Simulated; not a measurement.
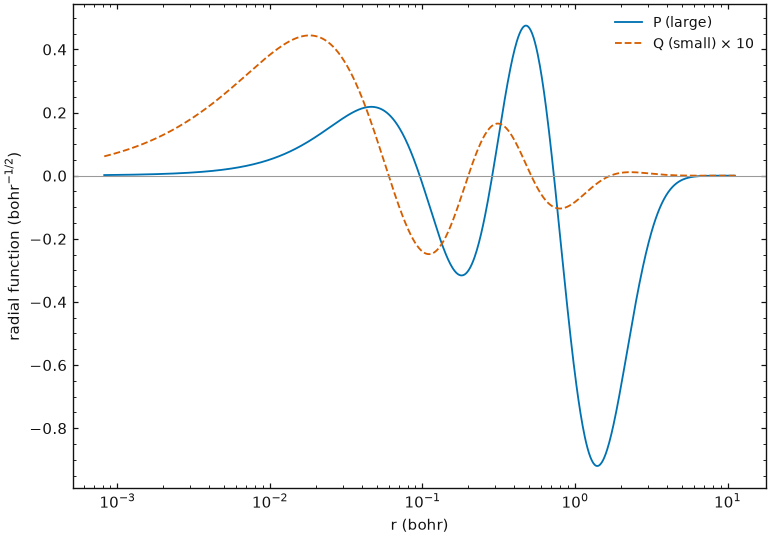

The promethium ion Pm²⁺; electrons: [Xe] 4f4.5 6s0.5 (4f5/2: 4.5). Method: Dirac Kohn-Sham, BLYP, spin-unpolarised, spherical densities, finite nucleus; computed with the in-house radial solver.

The plot shows the large and small radial components of one occupied spinor.

Q: Which spinor (n, l, j) is it?

Answer: It is 5p1/2. The spinor has κ = 1: the large component has l = 1 and 3 radial nodes (r = 0.0959, 0.287 and 0.727 bohr), the small one has l = 0. The small component carries 0.019 % of the norm; ⟨r⟩ = 1.60 bohr and the eigenvalue is −40.4 eV. The nodes of P give n − l − 1 and its extent picks the shell; Q has as many nodes as P for κ < 0 and one more for κ > 0.

Run time: the run behind this took 0.18 s (wall time) on one thread (processor not recorded).
